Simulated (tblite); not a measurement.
Geometry relaxation of CH$_{14}$BNSi$_{5}$

- system: CH$_{14}$BNSi$_{5}$, SMILES [SiH3]C[Si@@H]1B[SiH2][SiH2][SiH2]N1
- method: GFN2-xTB geometry optimisation, gas phase (tblite 0.8.0)

It belongs to a series of runs on one base structure; here: NH inserted into a Si-Si bond.

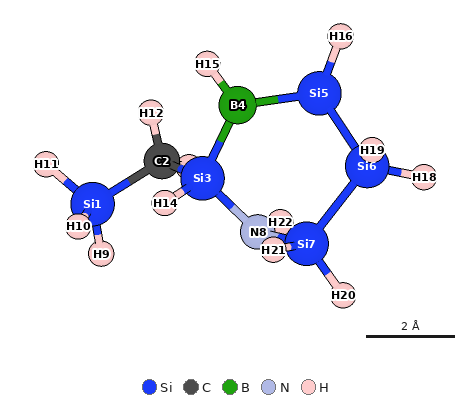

**Figure 1.** The structure as given in the input (ball-and-stick view, seen at a tilt; atoms are numbered from 1 in the order of the input).

Input file
```
{"job": {"kind": "relax", "xc": "GFN2-xTB", "basis": "xTB"}, "charge": 0, "multiplicity": 1}
Si     3.657800     0.442900     0.053500
C      2.159000    -0.629900    -0.227900
Si     0.664000     0.271800     0.414700
B     -0.472400    -1.078200     1.232700
Si    -1.930400    -1.747700     0.130400
Si    -3.223000     0.058300    -0.234600
Si    -1.767100     1.761500    -0.482500
N     -0.183100     1.079700    -0.936200
H      4.005900     1.050300    -1.232900
H      3.381600     1.511400     1.051000
H      4.714200    -0.434100     0.572500
H      2.268900    -1.584300     0.370900
H      2.028900    -0.948000    -1.261600
H      1.007400     1.323100     1.381700
H      0.018000    -1.807900     2.011000
H     -2.690100    -2.782900     0.829400
H     -1.370600    -2.241600    -1.150700
H     -4.066000    -0.126600    -1.407600
H     -4.009400     0.323300     0.998600
H     -2.292700     2.628500    -1.531500
H     -1.657700     2.508300     0.795100
H     -0.253600     0.441500    -1.777300
```

The first line tells a small driver script what to run in tblite; the rest is the geometry in Å.

Machine: 1 CPU thread, shared host.

Command:
```bash
OMP_NUM_THREADS=1 python <driver script> task.json out
```

Log
```
step      E/eV     max force
  0    -599.06889    1.695
  1    -599.23462    0.967
  2    -599.33295    0.826
  3    -599.41964    0.908
  4    -599.54640    1.094
  5    -599.64115    0.898
  6    -599.69391    0.664
  7    -599.72583    0.599
  8    -599.75385    0.488
  9    -599.77989    0.483
 10    -599.80221    0.344
 11    -599.81902    0.271
 12    -599.83182    0.235
 13    -599.84263    0.210
 14    -599.85137    0.248
 15    -599.85915    0.269
 16    -599.86775    0.253
 17    -599.87766    0.226
 18    -599.88714    0.219
 19    -599.89467    0.195
 20    -599.90160    0.211
 21    -599.90978    0.221
 22    -599.91998    0.267
 23    -599.93071    0.258
 24    -599.93989    0.221
 25    -599.94795    0.210
 26    -599.95651    0.209
 27    -599.96361    0.365
 28    -599.97117    0.451
 29    -599.97785    0.225
 30    -599.98411    0.135
 31    -599.98845    0.154
 32    -599.99523    0.161
 33    -600.00029    0.183
 34    -600.00569    0.169
 35    -600.01156    0.296
 36    -600.01595    0.226
 37    -600.02135    0.145
 38    -600.02597    0.145
 39    -600.02944    0.138
 40    -600.03456    0.179
 41    -600.03948    0.189
 42    -600.04497    0.175
 43    -600.04981    0.155
 44    -600.05382    0.157
 45    -600.05809    0.208
 46    -600.06281    0.208
 47    -600.06644    0.157
 48    -600.05994    0.785
 49    -600.07001    0.094
 50    -600.07126    0.088
 51    -600.07640    0.143
 52    -600.07827    0.140
 53    -600.08158    0.085
 54    -600.08293    0.092
 55    -600.08434    0.082
 56    -600.08565    0.101
 57    -600.08741    0.115
 58    -600.08945    0.098
 59    -600.09156    0.101
 60    -600.09313    0.093
 61    -600.09411    0.069
 62    -600.09481    0.069
 63    -600.09550    0.057
 64    -600.09628    0.066
 65    -600.09723    0.071
 66    -600.09842    0.096
 67    -600.09979    0.096
 68    -600.10110    0.071
 69    -600.10224    0.070
 70    -600.10336    0.071
 71    -600.10465    0.072
 72    -600.10612    0.076
 73    -600.10752    0.080
 74    -600.10887    0.100
 75    -600.11033    0.107
 76    -600.11212    0.112
 77    -600.11437    0.095
 78    -600.11708    0.105
 79    -600.11982    0.145
 80    -600.12245    0.106
 81    -600.12451    0.123
 82    -600.12681    0.145
 83    -600.12958    0.110
 84    -600.13296    0.139
 85    -600.13768    0.165
 86    -600.14151    0.241
 87    -600.14362    0.218
 88    -600.14748    0.156
 89    -600.14897    0.098
 90    -600.15136    0.092
 91    -600.15327    0.126
 92    -600.15599    0.131
 93    -600.15879    0.151
 94    -600.16164    0.111
 95    -600.16341    0.078
 96    -600.16451    0.097
 97    -600.16541    0.084
 98    -600.16615    0.063
 99    -600.16689    0.062
100    -600.16770    0.099
101    -600.16861    0.085
102    -600.16943    0.066
103    -600.17002    0.051
104    -600.17044    0.045
105    -600.17084    0.038
106    -600.17129    0.043
107    -600.17178    0.044
108    -600.17218    0.036
109    -600.17245    0.034
110    -600.17266    0.032
111    -600.17285    0.027
112    -600.17306    0.028
113    -600.17328    0.038
114    -600.17354    0.031
115    -600.17384    0.039
116    -600.17416    0.036
117    -600.17441    0.030
118    -600.17461    0.041
119    -600.17483    0.042
120    -600.17509    0.036
121    -600.17535    0.041
122    -600.17558    0.039
123    -600.17579    0.036
124    -600.17601    0.042
125    -600.17622    0.033
126    -600.17638    0.026
127    -600.17651    0.026
128    -600.17666    0.029
129    -600.17688    0.035
130    -600.17715    0.041
131    -600.17736    0.034
132    -600.17748    0.021
133    -600.17755    0.019
134    -600.17763    0.024
135    -600.17776    0.038
136    -600.17793    0.043
137    -600.17812    0.038
138    -600.17830    0.025
139    -600.17847    0.038
140    -600.17868    0.042
141    -600.17894    0.040
142    -600.17924    0.043
143    -600.17948    0.037
144    -600.17966    0.026
145    -600.17980    0.033
146    -600.17993    0.034
147    -600.18007    0.030
148    -600.18021    0.028
149    -600.18034    0.030
150    -600.18044    0.024
151    -600.18051    0.022
152    -600.18057    0.019
153    -600.18063    0.021
154    -600.18070    0.020
155    -600.18076    0.017
156    -600.18082    0.018
157    -600.18089    0.024
158    -600.18097    0.031
159    -600.18106    0.033
160    -600.18114    0.024
161    -600.18119    0.014
162    -600.18121    0.010
```

Trajectory as extended XYZ (Å, eV, eV/Å), 5 of the 163 frames kept, from step=0 to step=162
```
22
Properties=species:S:1:pos:R:3:forces:R:3 step=0 energy=-599.06889
Si    3.6578    0.4429    0.0535    0.6070   0.4280   0.0720
C     2.1590   -0.6299   -0.2279    0.2840  -1.5300   0.2800
Si    0.6640    0.2718    0.4147   -1.5400   0.5350   0.1150
B    -0.4724   -1.0782    1.2327    0.6400  -0.8770  -0.4180
Si   -1.9304   -1.7477    0.1304    0.4280  -0.5710   0.5220
Si   -3.2230    0.0583   -0.2346   -0.8350   0.2300   0.2750
Si   -1.7671    1.7615   -0.4825    0.7200   0.3440  -0.2280
N    -0.1831    1.0797   -0.9362   -0.5730  -0.7430  -0.2590
H     4.0059    1.0503   -1.2329    0.1250   0.0490   0.0610
H     3.3816    1.5114    1.0510    0.2450  -0.3000  -0.2720
H     4.7142   -0.4341    0.5725    0.1080   0.1200  -0.0360
H     2.2689   -1.5843    0.3709   -0.1490   0.9550  -0.6260
H     2.0289   -0.9480   -1.2616    0.1080   0.0900   0.0690
H     1.0074    1.3231    1.3817    0.0870   0.3340  -0.1290
H     0.0180   -1.8079    2.0110   -0.2010   0.2080   0.3800
H    -2.6901   -2.7829    0.8294   -0.1210  -0.4370  -0.2050
H    -1.3706   -2.2416   -1.1507   -0.1650  -0.1550   0.1180
H    -4.0660   -0.1266   -1.4076   -0.3630   0.0390  -0.0250
H    -4.0094    0.3233    0.9986   -0.1520  -0.1110  -0.3530
H    -2.2927    2.6285   -1.5315    0.3460   0.2840  -0.1650
H    -1.6577    2.5083    0.7951    0.2400  -0.0630  -0.3920
H    -0.2536    0.4415   -1.7773    0.1600   1.1710   1.2150
22
Properties=species:S:1:pos:R:3:forces:R:3 step=40 energy=-600.03456
Si    3.8496    0.4993   -0.0558   -0.0860  -0.0370   0.0040
C     2.2549   -0.5197   -0.2231   -0.0990  -0.0880   0.0000
Si    0.6284    0.1112    0.5716   -0.0770   0.0550  -0.0570
B    -0.5645   -1.2933    1.2517   -0.0660  -0.0240   0.0150
Si   -2.0392   -1.9714    0.1971   -0.0260  -0.0370  -0.0550
Si   -3.3037   -0.0170   -0.1852   -0.1230   0.0620   0.0260
Si   -1.8133    1.7074   -0.5656   -0.0060  -0.0970   0.0080
N    -0.2550    0.9508   -0.6940    0.0780   0.0760  -0.1210
H     4.1682    1.1642   -1.3202   -0.0260   0.0540  -0.0560
H     3.7885    1.5041    1.0057   -0.0540   0.0070   0.0130
H     4.9441   -0.4183    0.2619    0.1020  -0.0510   0.0130
H     2.4378   -1.5082    0.2018    0.0540   0.0240   0.0230
H     2.0520   -0.7023   -1.2784    0.0400   0.0160  -0.0340
H     1.0129    1.1395    1.5765    0.0280   0.0180  -0.0200
H    -0.5082   -1.5453    2.3992   -0.0110  -0.0200   0.0120
H    -2.8853   -3.0610    0.7239    0.0070  -0.0250   0.0360
H    -1.7752   -2.4507   -1.1767    0.0650  -0.0230   0.0250
H    -4.2858   -0.2309   -1.2736    0.1170   0.0250   0.0950
H    -4.1886    0.3097    0.9541    0.0460  -0.0540  -0.0310
H    -2.0216    2.4551   -1.8068    0.0740   0.0360  -0.0640
H    -1.7977    2.6842    0.5354    0.0110   0.0440  -0.0030
H     0.2912    1.2122   -1.5013   -0.0460   0.0410   0.1680
22
Properties=species:S:1:pos:R:3:forces:R:3 step=81 energy=-600.12451
Si    3.6654    0.4967   -0.2153    0.0010  -0.0100  -0.0690
C     2.1492   -0.6398   -0.1227    0.0180  -0.0300   0.0310
Si    0.5985    0.0755    0.7462    0.0460   0.0920   0.0380
B    -0.7132   -1.2807    1.2819    0.0110   0.0040   0.0170
Si   -1.9667   -2.1015    0.0861    0.0050  -0.0260   0.0360
Si   -3.0914   -0.0142   -0.1698    0.0090  -0.0910  -0.0250
Si   -1.7122    1.7534   -0.6865    0.0270   0.0550   0.0250
N    -0.1005    1.1825   -0.4260   -0.0070  -0.0090  -0.1220
H     3.5728    1.3752   -1.3900   -0.0470   0.0130   0.0490
H     3.8059    1.3102    0.9968   -0.0270  -0.0120  -0.0310
H     4.8979   -0.2866   -0.3587    0.0010  -0.0530  -0.0130
H     2.4211   -1.5495    0.4155    0.0620   0.0140  -0.0370
H     1.8645   -0.9588   -1.1275    0.0620   0.0000   0.0530
H     1.1454    0.9572    1.8189   -0.0410  -0.0290   0.0270
H    -0.9039   -1.4235    2.4369    0.0150   0.0420  -0.0290
H    -2.8585   -3.1693    0.5885   -0.0230   0.0170  -0.0340
H    -1.6525   -2.5975   -1.2680    0.0320   0.0630   0.0150
H    -4.1354   -0.2597   -1.1761   -0.0510   0.0590  -0.0080
H    -3.8601    0.2777    1.0507   -0.0550  -0.0200   0.0190
H    -1.7620    2.1994   -2.0875    0.0150  -0.0190  -0.0010
H    -1.9763    2.9594    0.1263    0.0050  -0.0210  -0.0080
H     0.6015    1.7134   -0.9211   -0.0560  -0.0400   0.0650
22
Properties=species:S:1:pos:R:3:forces:R:3 step=122 energy=-600.17558
Si    3.5473    0.4973   -0.3582    0.0200   0.0150   0.0010
C     2.1498   -0.6925    0.0953    0.0020   0.0150   0.0000
Si    0.5873    0.0819    0.8913   -0.0020   0.0120   0.0160
B    -0.7507   -1.2680    1.3675    0.0030  -0.0190   0.0250
Si   -1.8879   -2.0360    0.0278   -0.0150   0.0030  -0.0010
Si   -3.0979   -0.0045   -0.2055   -0.0110   0.0160  -0.0080
Si   -1.6632    1.7263   -0.7101    0.0080   0.0010  -0.0050
N    -0.0768    1.1336   -0.3502    0.0260   0.0150  -0.0250
H     3.0884    1.5094   -1.3172   -0.0070   0.0010  -0.0050
H     4.0433    1.1709    0.8451    0.0080   0.0010  -0.0150
H     4.6512   -0.2449   -0.9799    0.0060   0.0080   0.0030
H     2.5470   -1.4457    0.7763   -0.0150  -0.0080   0.0120
H     1.8403   -1.2321   -0.8005    0.0020  -0.0190  -0.0040
H     1.0899    0.9821    1.9674    0.0050  -0.0030  -0.0070
H    -0.9957   -1.4412    2.5053   -0.0020   0.0110  -0.0060
H    -2.7664   -3.1909    0.2949   -0.0230  -0.0130   0.0110
H    -1.3757   -2.3455   -1.3208    0.0010  -0.0070  -0.0170
H    -4.1589   -0.1816   -1.2103    0.0010   0.0030  -0.0100
H    -3.8785    0.2721    1.0155    0.0110  -0.0160  -0.0050
H    -1.6227    2.0941   -2.1353   -0.0010  -0.0070   0.0170
H    -1.9293    2.9815    0.0194   -0.0030  -0.0050   0.0140
H     0.6489    1.6534   -0.8194   -0.0150  -0.0030   0.0070
22
Properties=species:S:1:pos:R:3:forces:R:3 step=162 energy=-600.18121
Si    3.5547    0.5182   -0.3860    0.0050  -0.0020   0.0070
C     2.1936   -0.6919    0.1281   -0.0020   0.0030  -0.0020
Si    0.5953    0.0657    0.8656   -0.0040  -0.0030  -0.0080
B    -0.7546   -1.2751    1.3453    0.0000  -0.0080  -0.0010
Si   -1.9319   -2.0455    0.0365    0.0000  -0.0010   0.0020
Si   -3.1084   -0.0039   -0.2587    0.0030  -0.0030   0.0000
Si   -1.6520    1.7376   -0.6548    0.0080   0.0000  -0.0010
N    -0.0664    1.0888   -0.4004   -0.0010   0.0010   0.0050
H     3.0572    1.4871   -1.3704   -0.0060  -0.0060  -0.0050
H     4.0569    1.2441    0.7835   -0.0060   0.0050  -0.0030
H     4.6704   -0.2140   -0.9983   -0.0020   0.0000  -0.0020
H     2.6058   -1.3834    0.8642    0.0000   0.0000  -0.0020
H     1.9195   -1.3040   -0.7325   -0.0030   0.0050  -0.0020
H     1.0636    0.9822    1.9437    0.0070   0.0040  -0.0010
H    -0.9969   -1.4254    2.4868   -0.0050   0.0000   0.0060
H    -2.8388   -3.1633    0.3702    0.0020   0.0040  -0.0020
H    -1.4496   -2.4326   -1.3039    0.0040   0.0040   0.0060
H    -4.1126   -0.1669   -1.3226    0.0000   0.0040  -0.0030
H    -3.9484    0.2527    0.9260   -0.0030  -0.0030  -0.0040
H    -1.6364    2.2377   -2.0376    0.0010   0.0010   0.0070
H    -1.8828    2.9144    0.2060   -0.0050   0.0030  -0.0020
H     0.6516    1.5967   -0.8923    0.0040  -0.0090   0.0030
```

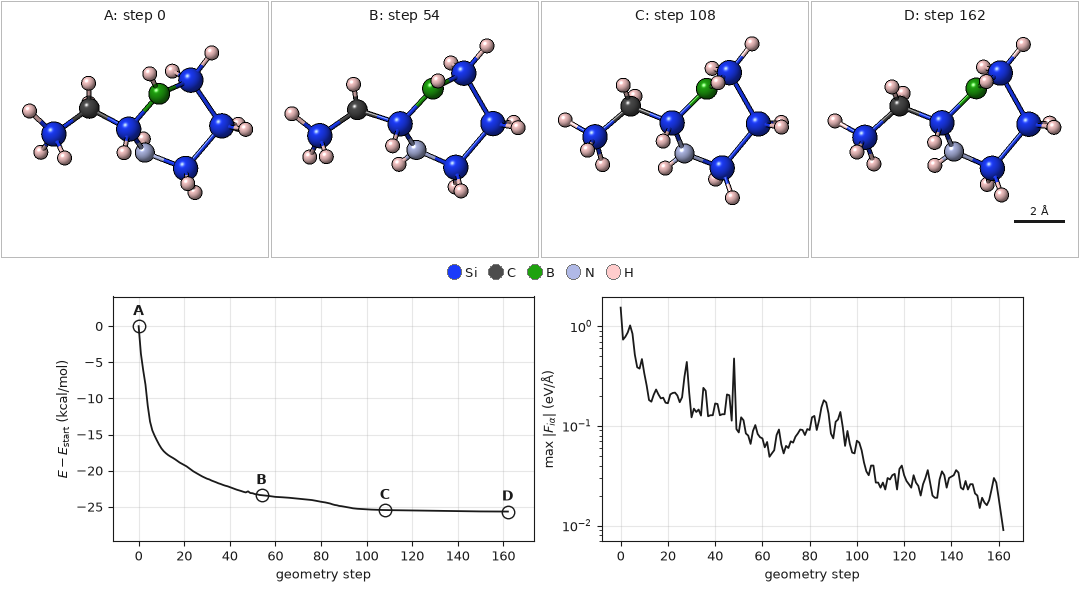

**Figure 2.** Frames of the relaxation (ball-and-stick view, seen at a tilt) above the curves, on which the letters mark them (steps are counted from 0).

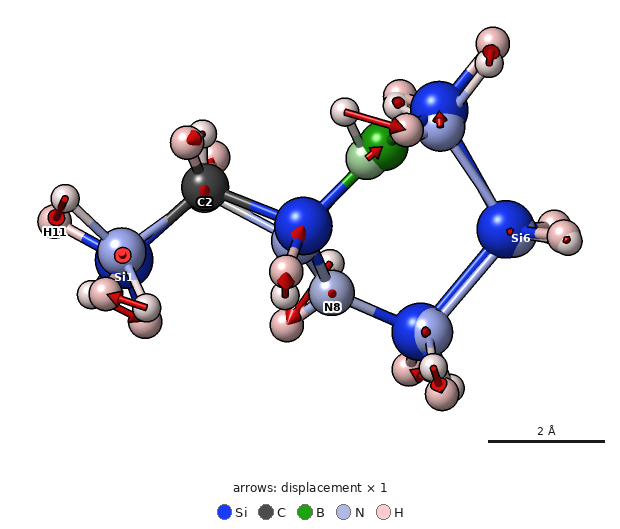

**Figure 3.** Start (faint) and end (solid) with the displacements as red arrows, at true length (ball-and-stick view, seen at a tilt). The two geometries are laid on each other by the best rigid fit. After 162 geometry steps the energy has fallen by 25.7 kcal/mol. The largest force component goes from 1.5 to 0.009 eV/Å. H22 moves most after the best rigid fit: 1.72 Å. By element the largest moves are H 1.72 Å, N 0.56 Å, Si 0.50 Å, B 0.36 Å, C 0.35 Å. Among the contacts that change: Si5–Si6 2.251 → 2.375 Å, C2–Si3 1.860 → 1.916 Å, Si7–N8 1.783 → 1.732 Å, N8–H22 1.058 → 1.008 Å. Among the angles that change: Si3–N8–Si7 113.7° → 132.0°, B4–Si5–H17 108.7° → 121.6°, B4–Si5–Si6 104.2° → 92.5°. (Atoms are counted from 1 in the order of the input.)

Summary

| quantity | value |
| --- | --- |
| outcome | converged |
| total energy | −600.1812 eV |
| wall time | 9.1 s |
| peak memory | 0.18 GiB |

Hardware: one thread of Intel Xeon at 2.5 GHz. The machine was shared with other jobs.
